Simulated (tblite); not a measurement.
# C4H8BNO: geometry relaxation

- system: C4H8BNO, SMILES [BH3-][N+]#CCC(C)=O
- method: GFN2-xTB geometry optimisation, gas phase (tblite 0.8.0)

It belongs to a series of runs on one base structure; here: CH2 replaced by C=O.

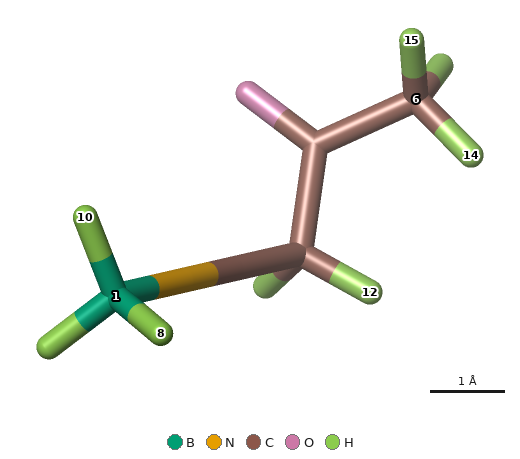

Fig. 1: The input geometry (stick view, seen at a tilt; atoms are numbered from 1 in the order of the input). Bond lengths as drawn: B–H 1.19 to 1.20 Å, B–N 1.50 Å, C–C 1.48 to 1.51 Å, C–H 1.10 to 1.12 Å, C–N 1.14 Å and C–O 1.21 Å.

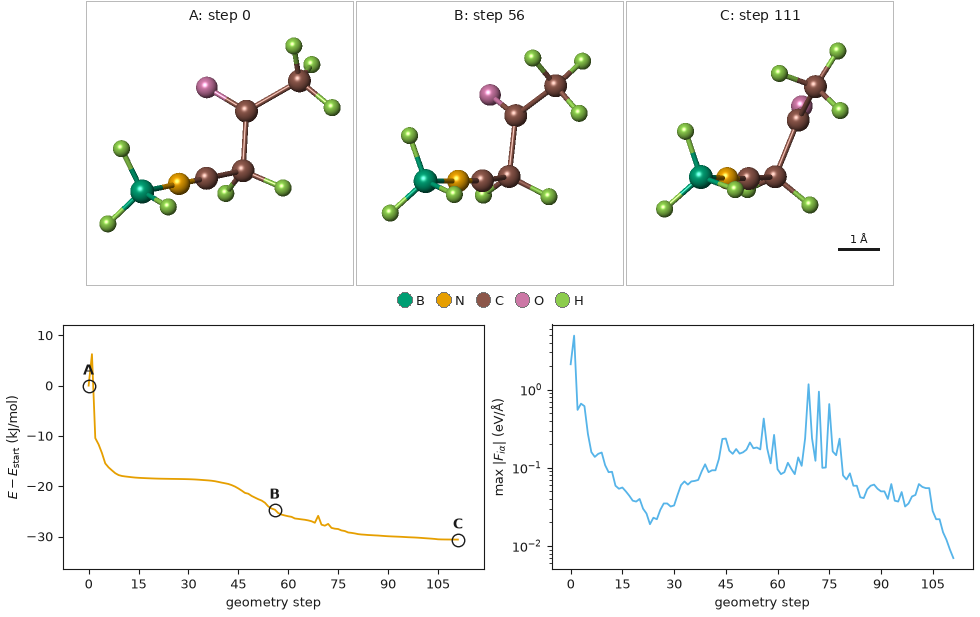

Fig. 2: Frames of the relaxation (ball-and-stick view, seen at a tilt) above the curves, on which the letters mark them (steps are counted from 0).

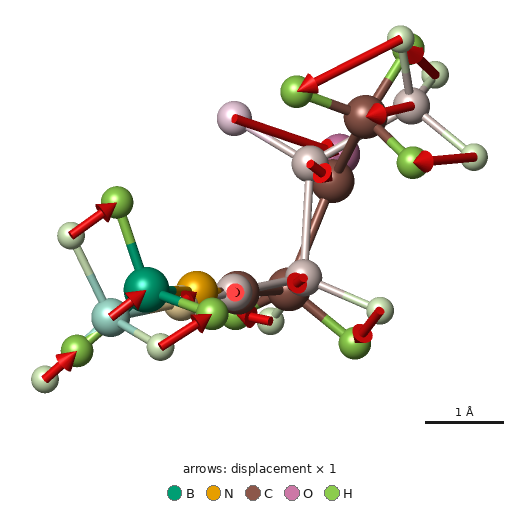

Fig. 3: Start (faint) and end (solid) with the displacements as red arrows, at true length (ball-and-stick view, seen at a tilt). The two geometries are laid on each other by the best rigid fit. Over 111 geometry steps the energy falls by 30.6 kJ/mol. Largest force component: 2.1 eV/Å at the start, 0.007 eV/Å at the end. The largest move after the best rigid fit is that of O7, 1.81 Å. By element the largest moves are O 1.81 Å, H 1.58 Å, C 0.89 Å, B 0.58 Å, N 0.29 Å. Distances before and after: C3–C4 1.480 → 1.432 Å, B1–N2 1.501 → 1.461 Å, C4–C5 1.508 → 1.542 Å, C4–H11 1.118 → 1.094 Å. Among the angles that change: C4–C5–C6 120.5° → 114.9°, C6–C5–O7 119.2° → 124.8°, C5–C4–H12 112.0° → 106.7°. (Atoms are counted from 1 in the order of the input.)

The input and output of the run follow.

Input
```
{"job": {"kind": "relax", "xc": "GFN2-xTB", "basis": "xTB"}, "charge": 0, "multiplicity": 1}
B      2.903700    -0.340100     1.377800
N      1.676000    -0.456600     0.522400
C      0.743600    -0.560900    -0.123300
C     -0.465500    -0.671000    -0.969200
C     -1.648600    -0.078500    -0.246600
C     -2.335100     1.150900    -0.782400
O     -2.071900    -0.600300     0.759700
H      3.670000     0.417200     0.867300
H      3.409900    -1.410000     1.502000
H      2.586100     0.081000     2.455500
H     -0.664500    -1.753800    -1.166000
H     -0.279600    -0.174000    -1.927900
H     -3.394800     0.917800    -1.002600
H     -1.833900     1.525800    -1.704100
H     -2.299800     1.960300    -0.008900
```

The first line tells a small driver script what to run in tblite; the rest is the geometry in Å.

Command:
```bash
OMP_NUM_THREADS=1 python <driver script> task.json out
```

Output
```
step      E/eV     max force
  0    -566.38500    2.628
  1    -566.32017    5.941
  2    -566.49314    0.677
  3    -566.50619    0.777
  4    -566.52389    0.774
  5    -566.54533    0.313
  6    -566.55349    0.227
  7    -566.55960    0.193
  8    -566.56543    0.194
  9    -566.56928    0.159
 10    -566.57118    0.109
 11    -566.57217    0.089
 12    -566.57298    0.091
 13    -566.57379    0.089
 14    -566.57448    0.069
 15    -566.57496    0.058
 16    -566.57532    0.058
 17    -566.57565    0.046
 18    -566.57595    0.044
 19    -566.57623    0.049
 20    -566.57648    0.049
 21    -566.57669    0.035
 22    -566.57684    0.029
 23    -566.57696    0.027
 24    -566.57708    0.028
 25    -566.57719    0.027
 26    -566.57729    0.031
 27    -566.57739    0.037
 28    -566.57750    0.036
 29    -566.57765    0.041
 30    -566.57783    0.036
 31    -566.57807    0.045
 32    -566.57839    0.061
 33    -566.57883    0.077
 34    -566.57934    0.084
 35    -566.57985    0.076
 36    -566.58036    0.074
 37    -566.58102    0.085
 38    -566.58201    0.107
 39    -566.58340    0.132
 40    -566.58489    0.100
 41    -566.58623    0.096
 42    -566.58766    0.109
 43    -566.59003    0.174
 44    -566.59301    0.347
 45    -566.59689    0.306
 46    -566.60128    0.233
 47    -566.60607    0.167
 48    -566.60777    0.183
 49    -566.61233    0.193
 50    -566.61573    0.195
 51    -566.61905    0.187
 52    -566.62184    0.265
 53    -566.62633    0.196
 54    -566.63394    0.266
 55    -566.63823    0.232
 56    -566.64073    0.657
 57    -566.64766    0.210
 58    -566.65080    0.130
 59    -566.65261    0.392
 60    -566.65420    0.105
 61    -566.65542    0.091
 62    -566.65877    0.100
 63    -566.65963    0.158
 64    -566.66057    0.131
 65    -566.66143    0.099
 66    -566.66272    0.161
 67    -566.66449    0.111
 68    -566.66762    0.243
 69    -566.65330    1.362
 70    -566.67153    0.252
 71    -566.67361    0.146
 72    -566.66992    1.059
 73    -566.67815    0.110
 74    -566.67979    0.111
 75    -566.68050    0.733
 76    -566.68341    0.171
 77    -566.68461    0.158
 78    -566.68757    0.280
 79    -566.68842    0.111
 80    -566.68954    0.092
 81    -566.69099    0.119
 82    -566.69177    0.076
 83    -566.69223    0.082
 84    -566.69281    0.069
 85    -566.69316    0.046
 86    -566.69357    0.056
 87    -566.69391    0.073
 88    -566.69443    0.085
 89    -566.69495    0.082
 90    -566.69538    0.065
 91    -566.69571    0.056
 92    -566.69600    0.053
 93    -566.69628    0.072
 94    -566.69659    0.046
 95    -566.69698    0.052
 96    -566.69737    0.064
 97    -566.69767    0.045
 98    -566.69796    0.039
 99    -566.69834    0.048
100    -566.69882    0.048
101    -566.69935    0.068
102    -566.69984    0.073
103    -566.70032    0.062
104    -566.70089    0.064
105    -566.70167    0.037
106    -566.70192    0.027
107    -566.70203    0.029
108    -566.70210    0.021
109    -566.70216    0.014
110    -566.70220    0.012
111    -566.70221    0.009
```

Trajectory as extended XYZ (Å, eV, eV/Å), 7 of the 112 frames kept, from step=0 to step=111
```
15
Properties=species:S:1:pos:R:3:forces:R:3 step=0 energy=-566.38500
B     2.9037   -0.3401    1.3778   -0.1210   0.0970   0.1030
N     1.6760   -0.4566    0.5224    1.8910   0.1880   1.3680
C     0.7436   -0.5609   -0.1233   -2.1130  -0.2570  -1.5420
C    -0.4655   -0.6710   -0.9692    1.2730  -0.4100  -0.0430
C    -1.6486   -0.0785   -0.2466   -1.1640  -0.0210   1.1710
C    -2.3351    1.1509   -0.7824    0.4760   0.7290  -0.6010
O    -2.0719   -0.6003    0.7597    0.2810   0.0070  -0.2900
H     3.6700    0.4172    0.8673   -0.2270   0.0390  -0.2760
H     3.4099   -1.4100    1.5020   -0.2510  -0.1550  -0.2150
H     2.5861    0.0810    2.4555   -0.2950  -0.0430  -0.2410
H    -0.6645   -1.7538   -1.1660    0.1590   0.6390   0.2390
H    -0.2796   -0.1740   -1.9279    0.0590  -0.0290   0.1140
H    -3.3948    0.9178   -1.0026    0.6200   0.1580   0.2080
H    -1.8339    1.5258   -1.7041   -0.4650  -0.1910   0.6170
H    -2.2998    1.9603   -0.0089   -0.1230  -0.7510  -0.6130
15
Properties=species:S:1:pos:R:3:forces:R:3 step=18 energy=-566.57595
B     2.8765   -0.3365    1.3666    0.0060   0.0110   0.0130
N     1.6763   -0.4469    0.5419    0.0060   0.0120   0.0190
C     0.7401   -0.5358   -0.1217    0.0290  -0.0190  -0.0210
C    -0.4298   -0.6509   -0.9451   -0.0130  -0.0020   0.0080
C    -1.6559   -0.0892   -0.1928   -0.0240  -0.0080  -0.0320
C    -2.2868    1.1402   -0.7864    0.0040  -0.0080   0.0150
O    -2.0705   -0.6301    0.7931    0.0130   0.0200  -0.0230
H     3.5940    0.4248    0.7946   -0.0020   0.0120  -0.0090
H     3.3297   -1.4359    1.4414   -0.0150  -0.0070  -0.0120
H     2.5008    0.0819    2.4167    0.0020   0.0120   0.0180
H    -0.6111   -1.7146   -1.1312   -0.0140  -0.0100  -0.0130
H    -0.2613   -0.1379   -1.8942   -0.0260  -0.0020   0.0080
H    -3.3329    0.9187   -0.9990    0.0300   0.0200  -0.0060
H    -1.7940    1.4861   -1.6900   -0.0070  -0.0200   0.0380
H    -2.2794    1.9341   -0.0404    0.0130  -0.0110  -0.0040
15
Properties=species:S:1:pos:R:3:forces:R:3 step=37 energy=-566.58102
B     2.8397   -0.2905    1.3610   -0.0280  -0.0070  -0.0150
N     1.6313   -0.4028    0.5463   -0.0030  -0.0310  -0.0360
C     0.7181   -0.5543   -0.1385    0.0050  -0.0090  -0.0660
C    -0.4435   -0.7067   -0.9710   -0.0130   0.0060   0.0280
C    -1.6553   -0.1255   -0.2081    0.0050  -0.0360  -0.0380
C    -2.2264    1.1529   -0.7510    0.0190  -0.0090   0.0030
O    -2.0928   -0.6850    0.7573   -0.0110   0.0020  -0.0270
H     3.5533    0.4696    0.7795   -0.0180  -0.0200   0.0170
H     3.2745   -1.4008    1.4157    0.0270   0.0370   0.0200
H     2.4822    0.1233    2.4194    0.0060   0.0010  -0.0070
H    -0.6298   -1.7742   -1.1389    0.0560   0.0540   0.0340
H    -0.2783   -0.2088   -1.9308   -0.0390  -0.0250   0.0700
H    -3.2775    0.9851   -0.9808   -0.0140   0.0280  -0.0030
H    -1.7124    1.5143   -1.6354    0.0150  -0.0080   0.0090
H    -2.1875    1.9112    0.0289   -0.0060   0.0170   0.0100
15
Properties=species:S:1:pos:R:3:forces:R:3 step=56 energy=-566.64073
B     2.6349   -0.0276    1.2611   -0.0200   0.0050  -0.0320
N     1.5187   -0.3274    0.3717   -0.1010  -0.0960  -0.1480
C     0.6274   -0.6068   -0.3047   -0.0120  -0.0440   0.0320
C    -0.5554   -0.9778   -1.0327   -0.0320  -0.0310   0.0740
C    -1.7697   -0.3136   -0.3500   -0.3290  -0.0600   0.1610
C    -1.8180    1.1892   -0.4849   -0.1320  -0.1980   0.0760
O    -2.5848   -0.9711    0.2463    0.4270   0.3670  -0.3390
H     3.3214    0.7660    0.7123    0.0090   0.1810  -0.0700
H     3.2104   -1.0489    1.4341   -0.0060  -0.1790   0.0320
H     2.1111    0.3829    2.2459    0.0110   0.0780   0.1050
H    -0.6855   -2.0653   -0.9800    0.0620   0.0480  -0.0420
H    -0.4883   -0.6640   -2.0819    0.0000  -0.0120   0.1600
H    -2.8306    1.4872   -0.7820    0.2710  -0.0200   0.1130
H    -1.0852    1.5576   -1.1979   -0.0720   0.0090   0.0300
H    -1.6109    1.6275    0.4962   -0.0770  -0.0460  -0.1510
15
Properties=species:S:1:pos:R:3:forces:R:3 step=74 energy=-566.67979
B     2.5509    0.1065    1.1954   -0.0260   0.0130   0.0340
N     1.4651   -0.3516    0.3331    0.0220  -0.0200  -0.0450
C     0.5805   -0.7051   -0.3145    0.0440  -0.0120   0.1010
C    -0.6045   -1.1033   -1.0112   -0.0080   0.0210  -0.0230
C    -1.8261   -0.3279   -0.4797   -0.0750  -0.0140  -0.0300
C    -1.6266    1.1514   -0.3427   -0.0010   0.0040   0.0270
O    -2.8477   -0.8929   -0.2081    0.0440  -0.0390  -0.0310
H     3.1501    0.9382    0.5876   -0.0120  -0.0340  -0.0150
H     3.2034   -0.8539    1.4600    0.0080   0.0060  -0.0390
H     1.9819    0.5449    2.1491    0.0210   0.0390   0.0420
H    -0.7680   -2.1800   -0.8986   -0.0260   0.0410   0.0180
H    -0.5049   -0.8749   -2.0769   -0.0030  -0.0010  -0.0310
H    -2.5612    1.6635   -0.5578   -0.0250   0.0280   0.0400
H    -0.8341    1.5334   -0.9776    0.0360  -0.0380  -0.0320
H    -1.3632    1.3596    0.6954    0.0020   0.0050  -0.0170
15
Properties=species:S:1:pos:R:3:forces:R:3 step=92 energy=-566.69600
B     2.5249    0.1733    1.1711   -0.0230  -0.0010  -0.0020
N     1.4323   -0.4041    0.3904   -0.0230   0.0090  -0.0240
C     0.5350   -0.7765   -0.2288    0.0400   0.0310   0.0150
C    -0.6284   -1.1542   -0.9722    0.0120   0.0070   0.0030
C    -1.8622   -0.3020   -0.6136   -0.0180   0.0130  -0.0040
C    -1.5626    1.1239   -0.2638   -0.0170  -0.0100   0.0140
O    -2.9595   -0.7828   -0.6377   -0.0030   0.0050  -0.0040
H     3.0294    0.9792    0.4498   -0.0010   0.0010   0.0150
H     3.2621   -0.7126    1.4628   -0.0070  -0.0270  -0.0050
H     1.9860    0.6598    2.1196    0.0270   0.0120   0.0070
H    -0.8637   -2.2111   -0.8172   -0.0070   0.0050   0.0060
H    -0.4428   -1.0001   -2.0413    0.0100  -0.0210  -0.0140
H    -2.4652    1.7263   -0.3354    0.0010  -0.0170   0.0060
H    -0.7811    1.5358   -0.8980   -0.0090  -0.0210   0.0180
H    -1.2086    1.1533    0.7678    0.0190   0.0140  -0.0310
15
Properties=species:S:1:pos:R:3:forces:R:3 step=111 energy=-566.70221
B     2.5641    0.1547    1.1902    0.0000   0.0000  -0.0010
N     1.4332   -0.3393    0.4091   -0.0030  -0.0010  -0.0020
C     0.5336   -0.7098   -0.2073    0.0020   0.0000   0.0000
C    -0.6170   -1.1349   -0.9456    0.0010   0.0030   0.0010
C    -1.8796   -0.2999   -0.6525    0.0070   0.0030  -0.0040
C    -1.6190    1.1279   -0.2851    0.0030   0.0050   0.0070
O    -2.9672   -0.7945   -0.7440   -0.0030  -0.0030   0.0020
H     3.1124    0.9511    0.4924    0.0010   0.0010   0.0000
H     3.2400   -0.7957    1.4317    0.0010  -0.0020   0.0010
H     2.0837    0.6420    2.1678   -0.0020   0.0000  -0.0010
H    -0.8350   -2.1870   -0.7386   -0.0010  -0.0030  -0.0010
H    -0.4177   -1.0396   -2.0196   -0.0010  -0.0020   0.0030
H    -2.5495    1.6894   -0.2773   -0.0070   0.0010  -0.0010
H    -0.9121    1.5806   -0.9769    0.0020   0.0000  -0.0020
H    -1.1741    1.1629    0.7092    0.0010  -0.0040  -0.0030
```

Summary

```tsv
quantity	value
outcome	converged
total energy	−566.7022 eV
hardware	1 CPU thread, shared host
wall time	0.99 s
peak memory	0.18 GiB
```

Hardware used: one thread of Arm Neoverse N1. The machine was shared with other jobs.
